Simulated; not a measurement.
# Simulated STM of 2H-TaSTe, 3 layers, AA, part 2 of 3

Aim: Tersoff-Hamann images and vacuum spectra of 2H-TaSTe, 3 layers, AA.

Plane-wave DFT, LDA, built-in PAW (the session's first sound run).

So far. Step 2 (Relaxation): The lattice constant a goes from 3.657 to 3.446 Å.

## (3) Images and spectra

This step: plane-wave DFT, LDA, built-in PAW; Tersoff-Hamann images.

In the Tersoff-Hamann model the current follows the density of the states between the Fermi level and the bias, at the tip's place. That density is a faint tail, so the mesh is dense, empty bands are added and converged tightly, and narrow windows give the spectrum.

The cell differs from the one that the last finished run ended in (c 64.845 → 34.271 Å).

input.yaml

```yaml
crystal:
  lattice:
    - [3.4458859055, 0.0, 0.0]
    - [-1.7229429528, 2.9842247327, 0.0]
    - [0.0, 0.0, 34.27128894]
  atoms:
    - { symbol: Te, position: [0.3333333333, 0.6666666667, 0.2480210188] }
    - { symbol: Ta, position: [0.0, 0.0, 0.3043978315] }
    - { symbol: S, position: [0.3333333333, 0.6666666667, 0.3452433693] }
    - { symbol: Te, position: [0.3333333333, 0.6666666667, 0.4513132085] }
    - { symbol: Ta, position: [0.0, 0.0, 0.5077256596] }
    - { symbol: S, position: [0.3333333333, 0.6666666667, 0.5486182147] }
    - { symbol: Te, position: [0.3333333333, 0.6666666667, 0.6547010337] }
    - { symbol: Ta, position: [0.0, 0.0, 0.7111360718] }
    - { symbol: S, position: [0.3333333333, 0.6666666667, 0.7519789812] }
kpoints:
  mp_grid: { grid: [18, 18, 1] }
hamiltonian:
  xc: lda
scf:
  occupations: { method: fermi_dirac, width: 0.05 }
  convergence: { dr2_threshold: 1.0e-09 }
  n_extra_bands: 16
efield:
  axis: 3
  dipole_correction: true
  ramp_position: 0.97
  ramp_width: 0.06
output:
  band_densities:
    - { e_range: [-0.8, 0] }
    - { e_range: [-2.0, 0] }
    - { e_range: [-3.0, 0] }
    - { e_range: [0, 0.8] }
    - { e_range: [0, 2.0] }
    - { e_range: [0, 3.0] }
    - { e_range: [-3.0, -2.8] }
    - { e_range: [-2.8, -2.6] }
    - { e_range: [-2.6, -2.4] }
    - { e_range: [-2.4, -2.2] }
    - { e_range: [-2.2, -2.0] }
    - { e_range: [-2.0, -1.8] }
    - { e_range: [-1.8, -1.6] }
    - { e_range: [-1.6, -1.4] }
    - { e_range: [-1.4, -1.2] }
    - { e_range: [-1.2, -1.0] }
    - { e_range: [-1.0, -0.8] }
    - { e_range: [-0.8, -0.6] }
    - { e_range: [-0.6, -0.4] }
    - { e_range: [-0.4, -0.2] }
    - { e_range: [-0.2, 0.0] }
    - { e_range: [0.0, 0.2] }
    - { e_range: [0.2, 0.4] }
    - { e_range: [0.4, 0.6] }
    - { e_range: [0.6, 0.8] }
    - { e_range: [0.8, 1.0] }
    - { e_range: [1.0, 1.2] }
    - { e_range: [1.2, 1.4] }
    - { e_range: [1.4, 1.6] }
    - { e_range: [1.6, 1.8] }
    - { e_range: [1.8, 2.0] }
    - { e_range: [2.0, 2.2] }
    - { e_range: [2.2, 2.4] }
    - { e_range: [2.4, 2.6] }
    - { e_range: [2.6, 2.8] }
    - { e_range: [2.8, 3.0] }
  band_residual_tolerance: 0.0001
  dos: { projected: true, e_range: [-5, 4] }
  write_potential: true
  write_density: true
  volumetric_format: npy
```

On the command line:

```bash
$ dft run input.yaml --threads 4 --pin off --max-ram 12288MiB --backend cpu --events-out ev --progress --plain --runs-dir out
```

Numbers of over 12 decimals in the logs are rounded to 6 here.

The program printed:

```text
[...]
Crystal: 9 atoms, lattice volume = 352.422 Å³
Basis set: ecut = 420 eV, 6835 PW (Γ)
Bands: 69, of which v1, the nominal top of the filled ones, is band 53 counted from 1 (52 counted from 0)
Symmetry: 6 space group operations
[...]
k-points: 37 of 324 (time reversal used)
[...]
SCF iter   1: F=—  HF=-52144.194940 eV  |F-HF|=—  |Δ(HF+E_count)|=         —  Δρ=8.55e-3  dr2=8.63e0  ethr=1.77e-3  p=-0.026 e·Å  D=-1.36e-2 V/Å  ΔV_dip=0.47 eV  dr2_dipole=5.74e0  V_vac-E_F(+/−)=5.28/4.81 eV  ⟨swp⟩=7.7  Hψ=11682  notcnv=0  defer=98
efield: sawtooth ramp at fractional position 0.9700 (set: `efield.ramp_position`, or a place that a band, a saddle search or an elastic batch's reference lends), width 0.0600; the density the first Hamiltonian is built on has a dipole p = -0.026 e·Å; the dipole correction subtracts the counter field D = -1.36e-2 V/Å, which shifts the + side's vacuum level by +0.47 eV against the − side's; the planar-averaged density in the ramp window peaks in size at 5.2e-5 e/Å³
[...]
SCF iter   2: F=—  HF=-52144.114558 eV  |F-HF|=—  |Δ(HF+E_count)|=   8.04e-2  Δρ=2.61e-3  dr2=4.96e-1  ethr=1.77e-3  p=-0.030 e·Å  D=-1.56e-2 V/Å  ΔV_dip=0.53 eV  dr2_dipole=4.09e-1  V_vac-E_F(+/−)=5.66/5.13 eV  ⟨swp⟩=1.1  Hψ=2967  notcnv=0  defer=170
[...]
SCF iter  13: F=-52144.104189 eV  HF=-52144.104189 eV  |F-HF|=2.40e-10  |Δ(HF+E_count)|=  1.24e-10  Δρ=1.33e-7  dr2=3.01e-10  ethr=1.00e-12  p=-0.029 e·Å  D=-1.48e-2 V/Å  ΔV_dip=0.51 eV  dr2_dipole=6.57e-11  V_vac-E_F(+/−)=5.61/5.10 eV  ⟨swp⟩=2.6  Hψ=4850  notcnv=0
SCF 1 converged in 13 iterations: F = -52144.104189 eV  dr2 = 3.01e-10
[...]
SCF converged after 13 iterations
Free energy (F): -52144.104189 eV
[...]
Internal energy: -52144.015347 eV  (E = F + TS)
E sigma→0 (E₀):  -52144.059768 eV
Entropy (-TS):   -0.088842 eV (-9.871 meV/atom)
Fermi energy:    4.052151 eV
Dipole field:    D = -0.014810 V/Å  (p = -0.028845 e·Å, saw-weighted, corrected)
Work function:   Φ+ = 5.6084 eV   Φ− = 5.1008 eV
Levels:          The Fermi level and band energies are counted from a zero that moves with the ramp; work functions are not
[...]
--- Band table (eV; the first three rows and the last of 37) ---
  k-point 0: bands = [... 49 lower, 3.7178, 3.7178, 4.8333, 5.0642, 5.2723, 7.2180, 7.2180, 7.2488, ... 12 higher]
  k-point 1: bands = [... 49 lower, 3.6605, 3.6714, 4.8128, 5.0182, 5.2016, 7.1457, 7.1799, 7.2301, ... 12 higher]
  k-point 2: bands = [... 49 lower, 3.5495, 3.5605, 4.7120, 4.8588, 4.9864, 6.8292, 6.8927, 6.9498, ... 12 higher]
  k-point 36: bands = [... 49 lower, 2.4422, 2.7923, 4.3104, 4.3409, 4.3753, 5.8648, 5.8848, 5.9075, ... 12 higher]
--- Band densities, each state counted as filled ---
  window                                       electrons  max residual (eV)  cut levels
  e_range: [-0.8, 0]                            5.222222             5.8e-6           0
  e_range: [-2, 0]                             13.641975             5.8e-6           0
  e_range: [-3, 0]                             17.925926             5.8e-6           0
  e_range: [0, 0.8]                             2.598765             4.6e-5           0
  e_range: [0, 2]                               3.574074             4.6e-5           0
  e_range: [0, 3]                              11.703704             4.6e-5           0
  e_range: [-3, -2.8]                           1.925926             1.1e-6           0
  e_range: [-2.8, -2.6]                         0.561728             1.1e-6           0
  e_range: [-2.6, -2.4]                         0.481481             1.2e-6           0
  e_range: [-2.4, -2.2]                         0.672840             1.1e-6           0
  e_range: [-2.2, -2]                           0.641975             1.2e-6           0
  e_range: [-2, -1.8]                           1.574074             1.4e-6           0
  e_range: [-1.8, -1.6]                         1.407407             1.4e-6           0
  e_range: [-1.6, -1.4]                         1.592593             1.3e-6           0
  e_range: [-1.4, -1.2]                         1.290123             1.4e-6           0
  e_range: [-1.2, -1]                           1.444444             1.5e-6           0
  e_range: [-1, -0.8]                           1.111111             1.3e-6           0
  e_range: [-0.8, -0.6]                         1.111111             1.4e-6           0
  e_range: [-0.6, -0.4]                         1.148148             2.0e-6           0
  e_range: [-0.4, -0.2]                         0.703704             1.8e-6           0
  e_range: [-0.2, 0]                            2.259259             5.8e-6           0
  e_range: [0, 0.2]                             1.629630             4.6e-5           0
  e_range: [0.2, 0.4]                           0.444444             4.3e-5           0
  e_range: [0.4, 0.6]                           0.259259             3.7e-5           0
  e_range: [0.6, 0.8]                           0.265432             3.1e-5           0
  e_range: [0.8, 1]                             0.148148             3.2e-5           0
  e_range: [1, 1.2]                             0.080247             2.8e-5           0
  e_range: [1.2, 1.4]                           0.006173             8.7e-6           0
  e_range: [1.4, 1.6]                           0.000000                  -           0
  e_range: [1.6, 1.8]                           0.000000                  -           0
  e_range: [1.8, 2]                             0.740741             3.2e-5           0
  e_range: [2, 2.2]                             1.518519             3.4e-5           0
  e_range: [2.2, 2.4]                           1.666667             3.4e-5           0
  e_range: [2.4, 2.6]                           1.111111             3.4e-5           0
  e_range: [2.6, 2.8]                           1.111111             3.0e-5           0
  e_range: [2.8, 3]                             2.722222             3.3e-5           0
```

Elapsed: 48 s, on 4 threads of Arm Neoverse V1, shared host; peak memory 1.4 GiB.

The column dr2 measures how far the density is from self-consistency, as an energy; F and HF (Harris–Foulkes) agree once it is small.

Numbers from this step:

```
energy at zero smearing        : -52144.0598 eV
work function, upper face      : 5.608 eV
work function, lower face      : 5.101 eV
dipole along the normal        : -0.02884 e·Å
decay constant at -0.8 V       : 1.469 Å⁻¹
decay constant at -2 V         : 1.513 Å⁻¹
decay constant at -3 V         : 1.507 Å⁻¹
decay constant at +0.8 V       : 1.169 Å⁻¹
decay constant at +2 V         : 1.140 Å⁻¹
decay constant at +3 V         : 1.086 Å⁻¹
step between the vacuum levels : 0.5076 eV
```

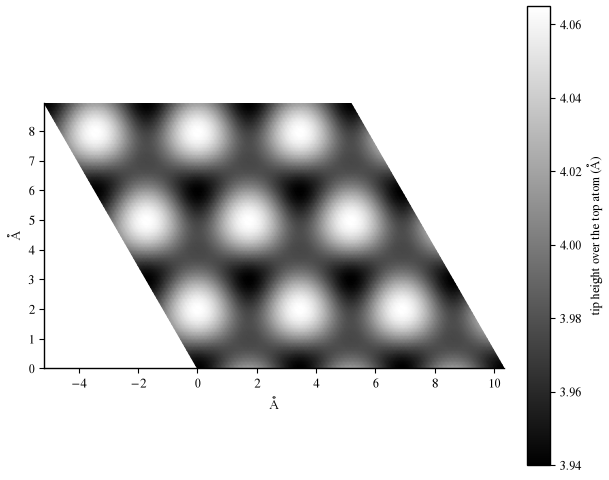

Tip height over the top atom over a1 and a2. Constant current at the density 6.714e-06 e/Å^3, sample bias +0.8 V. The cell is repeated, with its origin at the lower left corner.

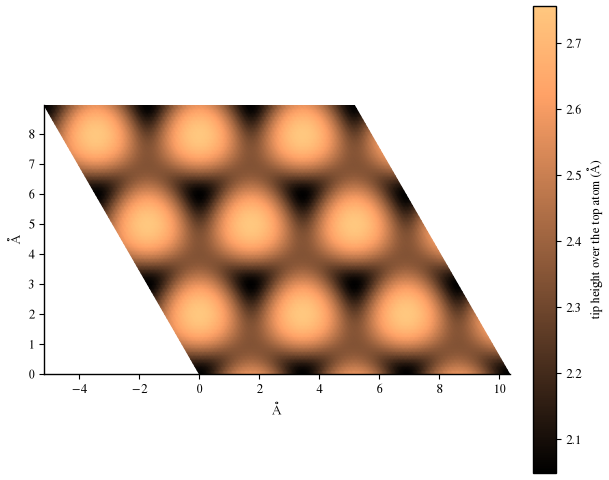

Tip height over the top atom over a1 and a2. Constant current at the density 1.076e-04 e/Å^3, sample bias -0.8 V. The cell is repeated, with its origin at the lower left corner.

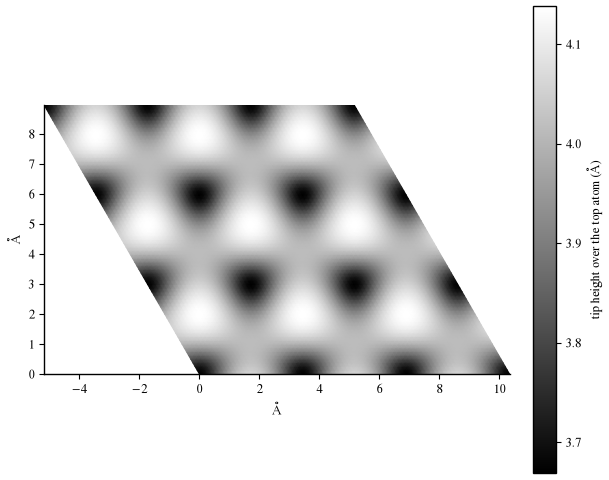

Tip height over the top atom over a1 and a2. Constant current at the density 1.243e-06 e/Å^3, sample bias -0.8 V. The cell is repeated, with its origin at the lower left corner.

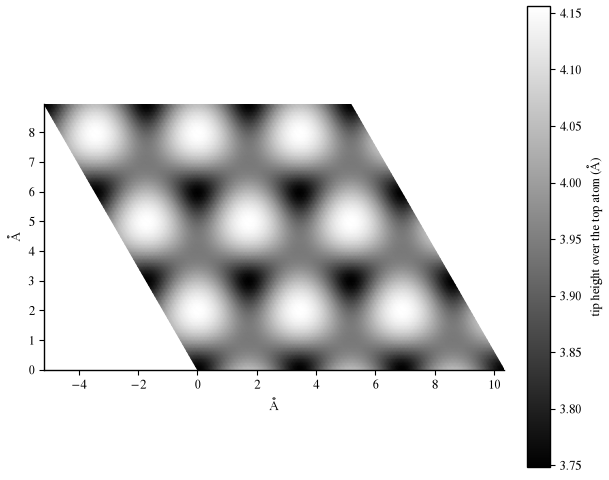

Tip height over the top atom over a1 and a2. Constant current at the density 3.360e-06 e/Å^3, sample bias -2 V. The cell is repeated, with its origin at the lower left corner.

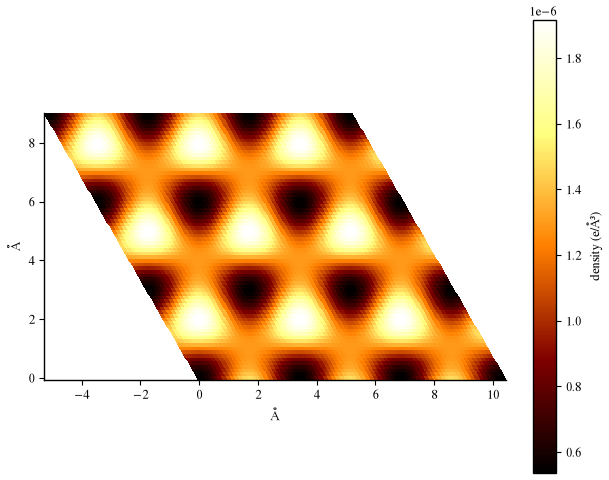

Density over a1 and a2. Constant height 4 Å over the top atom, sample bias -0.8 V. The cell is repeated, with its origin at the lower left corner.

Local density of states 4 A over the top atom against energy, zero at the Fermi level; values in e/(Å³ eV):

```csv
energy (eV),mean over the cell,over S (atom 9),over Ta (atom 8)
-2.90,6.5e-7,9.0e-7,6.1e-7
-2.50,1.3e-6,1.6e-6,1.2e-6
-2.30,7.0e-7,1.0e-6,5.7e-7
-1.90,1.5e-6,2.7e-6,7.5e-7
-1.50,2.4e-6,4.6e-6,1.1e-6
-1.10,1.8e-6,3.2e-6,8.9e-7
-0.90,1.9e-7,2.4e-7,1.3e-7
-0.50,1.1e-6,1.7e-6,3.7e-7
-0.10,3.7e-6,5.6e-6,1.7e-6
0.10,3.4e-6,4.9e-6,2.2e-6
0.50,7.9e-6,9.4e-6,7.0e-6
0.90,1.1e-5,1.3e-5,1.1e-5
1.10,3.2e-6,3.6e-6,3.0e-6
1.50,0,0,0
1.90,6.7e-6,7.9e-6,6.0e-6
2.30,1.6e-5,2.0e-5,1.5e-5
2.50,1.0e-5,1.2e-5,9.8e-6
2.90,7.2e-6,7.6e-6,6.4e-6
```

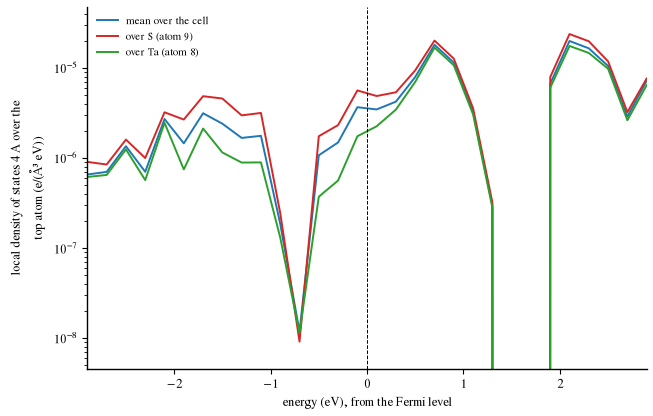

Local density of states 4 A over the top atom against energy.

States from -0.8 to 0 eV. Table of planar mean of the window's density by height over the top atom:

```csv
height over the top atom (Å),planar mean of the window's density (e/Å³)
1.50,0.00207
1.75,0.00100
2.00,4.8e-4
2.25,2.3e-4
2.50,1.1e-4
2.75,5.1e-5
3.00,2.4e-5
3.25,1.1e-5
3.50,5.4e-6
3.75,2.6e-6
4.00,1.2e-6
4.25,6.0e-7
4.50,2.9e-7
4.75,1.4e-7
5.00,6.8e-8
5.25,3.3e-8
5.50,1.6e-8
5.75,7.9e-9
6.00,3.9e-9
6.25,1.9e-9
6.50,9.6e-10
6.75,4.8e-10
```

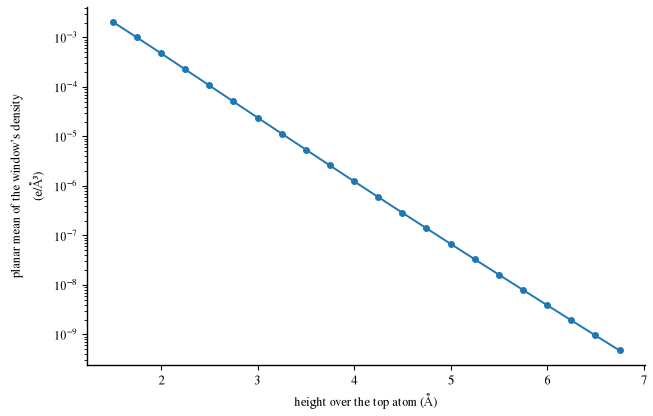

Planar mean of the window's density against height over the top atom.

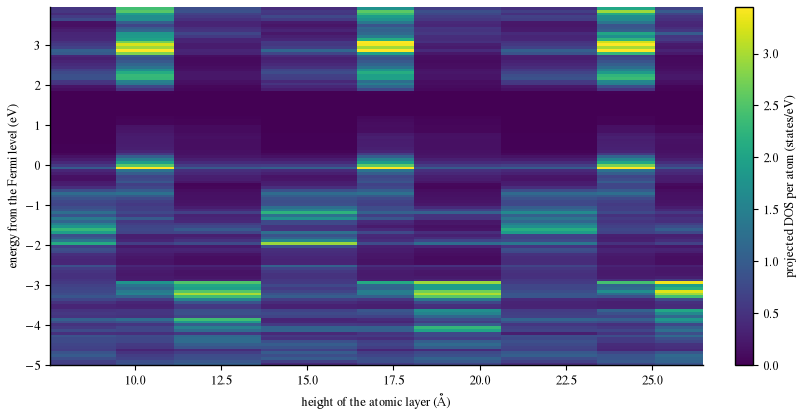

Projected DOS per atom over height of the atomic layer and energy from the Fermi level. Layers: Te Ta S Te Ta S Te Ta S from below.

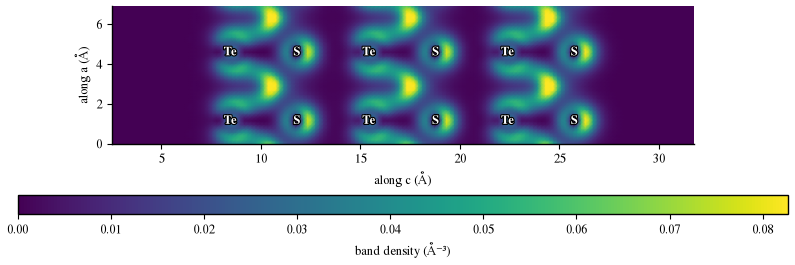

Band density in the ca plane at fractional y = 0.667, with atoms of Te and S within 0.2 Å of it. The far vacuum is left out of the map.

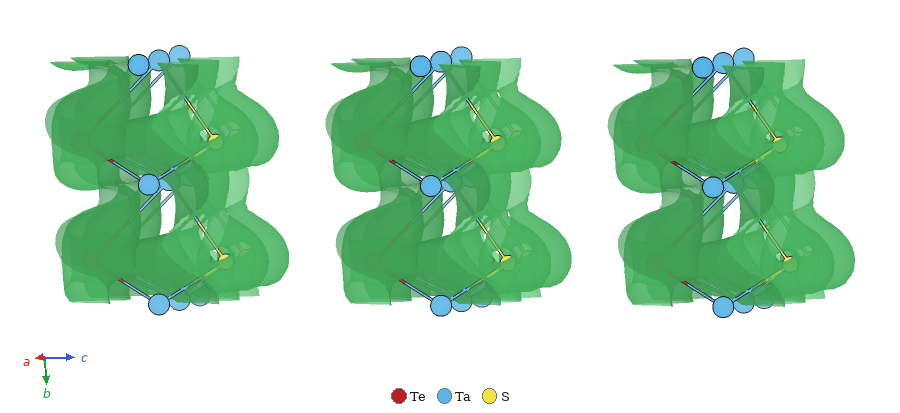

Surface of band density = 0.03 Å⁻³, which holds about 70 % of the integral of its size. 2×2×1 cells are drawn. Bonds to atoms that aren't drawn are left out.

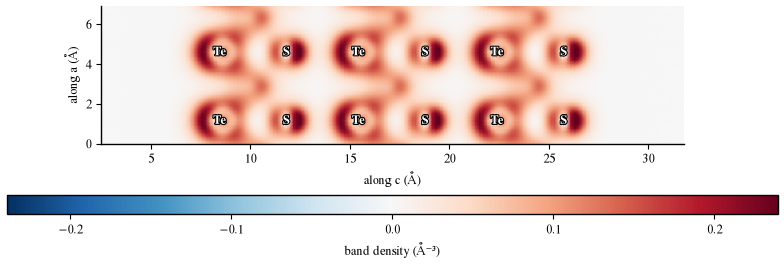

Band density in the ca plane at fractional y = 0.667, with atoms of Te and S within 0.2 Å of it. The far vacuum is left out of the map.

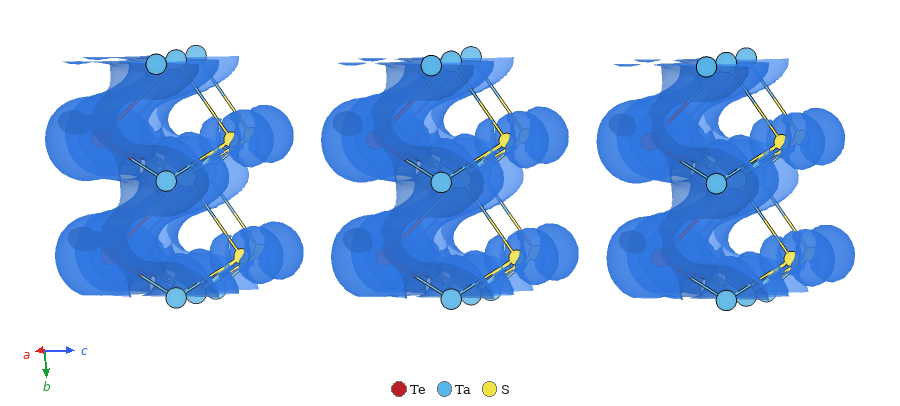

Surface of band density = 0.11 Å⁻³, which holds about 50 % of the integral of its size. 2×2×1 cells are drawn. Bonds to atoms that aren't drawn are left out.

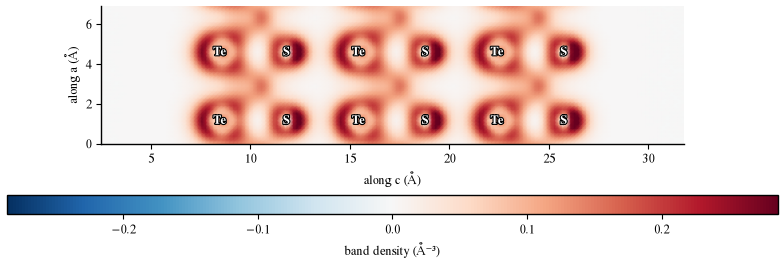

Band density in the ca plane at fractional y = 0.667, with atoms of Te and S within 0.2 Å of it. The far vacuum is left out of the map.

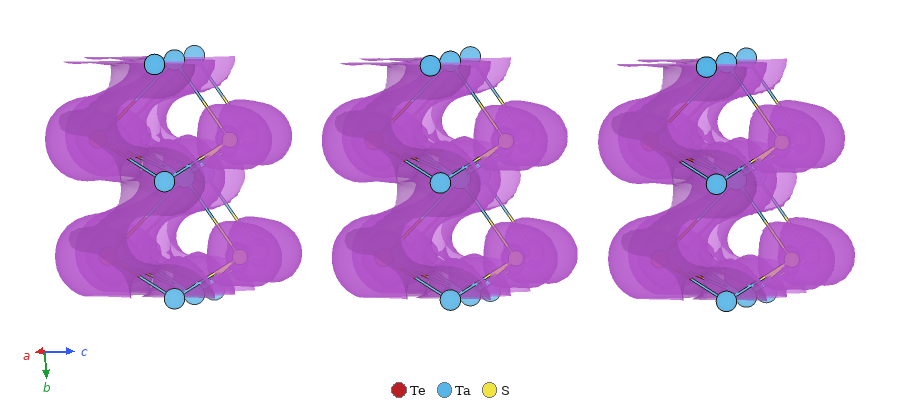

Surface of band density = 0.14 Å⁻³, which holds about 50 % of the integral of its size. 2×2×1 cells are drawn. Bonds to atoms that aren't drawn are left out.

By hand: a state at energy E under a flat barrier decays with κ = 0.512 √(barrier in eV) Å⁻¹. For the window at +0.8 V the mean barrier is 5.61 − (+0.40) = 5.21 eV, so κ = 1.17 Å⁻¹ for states at the zone centre; the fit gives 1.17 Å⁻¹. The two agree.

Over the biases and setpoints the corrugation runs from 0.11 to 0.86 Å.

(Part 2 of 3 ends here.)

[Logs are printed without paths, hosts, clocks, repeated set-up lines and the standing remarks that a program may print on its own settings, such as how far it seeks lower states.]

[Hosts, paths, dates, database ids (printed as entryN), source tags and the programs' standing remarks are cut or masked in the printed files.]
